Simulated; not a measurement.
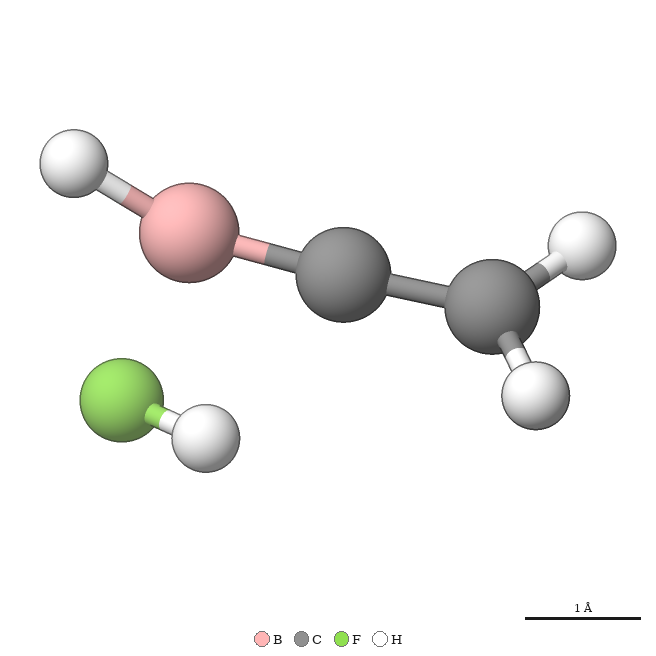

Figure made from data computed with an electronic-structure code.

The picture shows a molecular structure as a ball-and-stick model. Every bond is drawn as one stick, whatever its order.

What does the picture show?

The species is C2H4BF. Judged by distances it falls into 2 fragments: C2H3B, HF. This geometry has C1 symmetry. Coordination: 1 B bent; 1 C linear; 1 C trigonal planar.

Time and hardware: the run behind this (8 atoms in its input) took 56 s of wall time on 2 threads of Arm Neoverse V1. The host was shared, so the time is rough. The program was a development build.
